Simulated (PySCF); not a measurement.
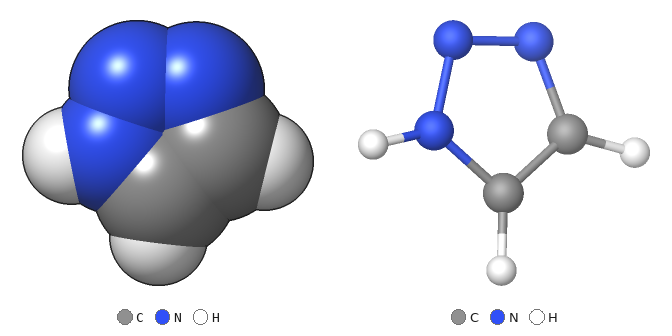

Two views of one molecule.

> Give the formula.

C₂H₃N₃, 8 atoms: 2 carbon, 3 hydrogen and 3 nitrogen.

> Count the bonded pairs by element.

2 C–N, 2 N–N, 2 C–H, 1 C–C, 1 N–H.

More results for the same structure follow; atom numbers are the same in all pictures, views and colours differ. Computed geometry: PBE0-D3(BJ)/def2-SVP optimisation. No frequency run is at hand to confirm it as a minimum.

### Shape

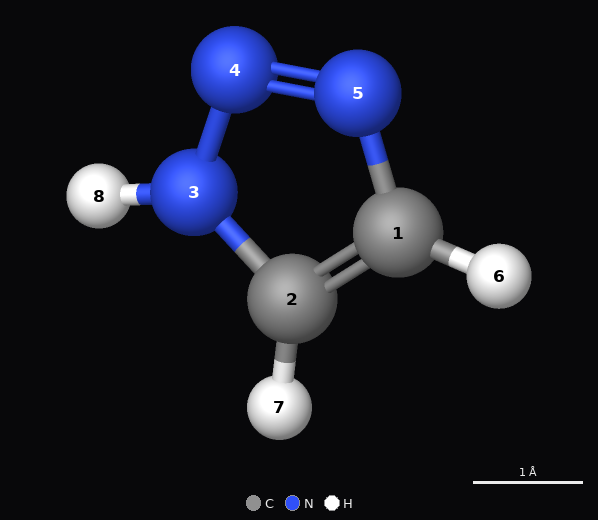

No frequency run is at hand to confirm it as a minimum.

Give the bond lengths.

```json
{"bond": "C1–C2", "length (Å)": "1.377", "order": "aromatic"}
{"bond": "C1–N5", "length (Å)": "1.357", "order": "aromatic"}
{"bond": "C1–H6", "length (Å)": "1.087", "order": "single"}
{"bond": "C2–N3", "length (Å)": "1.351", "order": "aromatic"}
{"bond": "C2–H7", "length (Å)": "1.086", "order": "single"}
{"bond": "N3–N4", "length (Å)": "1.330", "order": "aromatic"}
{"bond": "N3–H8", "length (Å)": "1.013", "order": "single"}
{"bond": "N4–N5", "length (Å)": "1.289", "order": "aromatic"}
```

### Polarisability

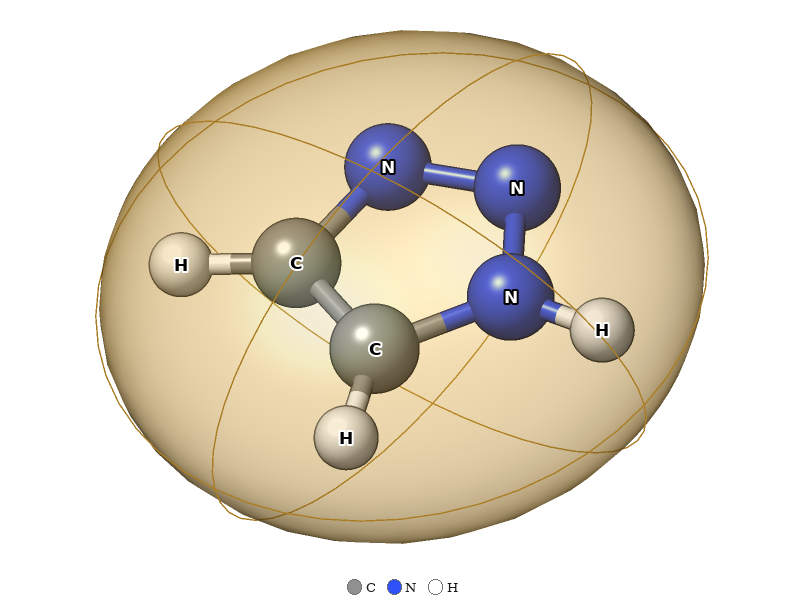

The ellipsoid shows the static dipole polarisability: its half-axes are proportional to the principal values. No frequency run is at hand to confirm it as a minimum. Method: PBE0/def2-SVPD (PySCF 2.14.0).

> Give the principal values, the mean and the anisotropy.

Principal values 28.1, 48.2, 49.2 bohr³; mean 41.8 bohr³ (6.20 Å³); anisotropy 20.6 bohr³, so the longest axis is 1.75 times the shortest.

### Core levels

No frequency run is at hand to confirm it as a minimum. Properties computed with delta-SCF UKS SCAN, pcX-2 on the ionised atom, pcseg-1 elsewhere, spin-free X2C (PySCF 2.14.0).

Give the core-electron binding energies (to vacuum) of C1 1s, C2 1s, N3 1s, N4 1s, N5 1s.

```json
{"atom": "C1", "level": "1s", "binding energy (eV)": "291.5"}
{"atom": "C2", "level": "1s", "binding energy (eV)": "292.1"}
{"atom": "N3", "level": "1s", "binding energy (eV)": "407.8"}
{"atom": "N4", "level": "1s", "binding energy (eV)": "406.5"}
{"atom": "N5", "level": "1s", "binding energy (eV)": "405.6"}
```

### Spin–spin coupling

No frequency run is at hand to confirm it as a minimum. Properties computed with B3LYP/pcJ-1 indirect spin-spin coupling, non-relativistic, gas phase (PySCF 2.14.0). Isotopes: 13C, 1H, 15N.

Give the spin–spin coupling constants of these pairs, with the number of bonds between them: C2/H7, C2/N5, N4/H8, C1/H8, N3/H6, N5/H7, H6/H7, H7/H8.

| pair | bonds apart | J (Hz) |
| --- | --- | --- |
| C2, H7 | 1 | 203.7 |
| C2, N5 | 2 | 1.5 |
| N4, H8 | 2 | −8.7 |
| C1, H8 | 3 | 6.8 |
| N3, H6 | 3 | −3.6 |
| N5, H7 | 3 | −1.4 |
| H6, H7 | 3 | 1.3 |
| H7, H8 | 3 | 1.5 |

### Ring current

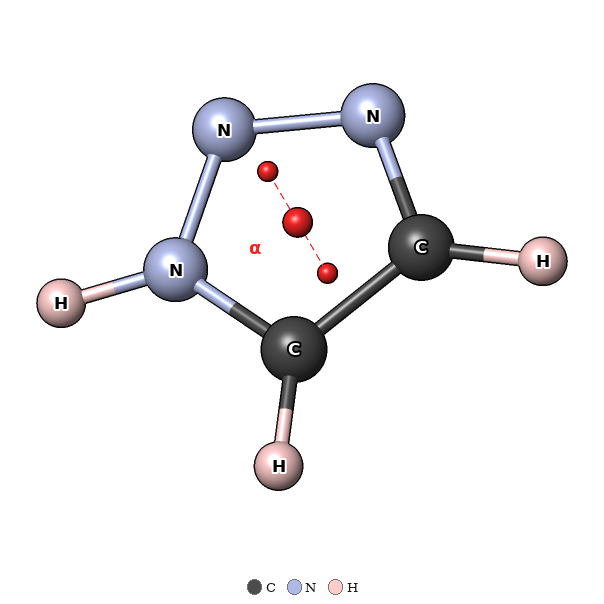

The small points mark where nucleus-independent chemical shifts (NICS) were computed: at the centre of each lettered ring and 1 Å above and below it. No frequency run is at hand to confirm it as a minimum. Level of theory: GIAO HF/pcSseg-2 NMR shielding, non-relativistic, gas phase (PySCF 2.14.0).

Give NICS(0), NICS(1) and the out-of-plane component NICS(1)zz for each ring (means of the two sides).

| ring | members | NICS(0) | NICS(1) | NICS(1)zz |
| --- | --- | --- | --- | --- |
| α | C2N3 | −15.0 | −12.8 | −37.9 |

Values in ppm.

> What do the values say about the ring currents?

Ring α: diatropic, as in an aromatic ring. NICS is one index among several.

Time and hardware: 5 timed runs behind this (inputs of 8 atoms) needed 7.5 to 36 s of wall time each (median 18 s), on one thread of Arm Neoverse V1. Among them: HF/pcSseg-2 NMR shielding, 7.5 s; B3LYP/pcJ-1 indirect spin-spin coupling, 15 s; PBE0-D3(BJ)/def2-SVP geometry optimisation, 22 s; TDDFT PBE0/def2-SVPD, 36 s. The times give a sense of scale, and aren't a controlled comparison. The hosts were shared, so the times are rough.
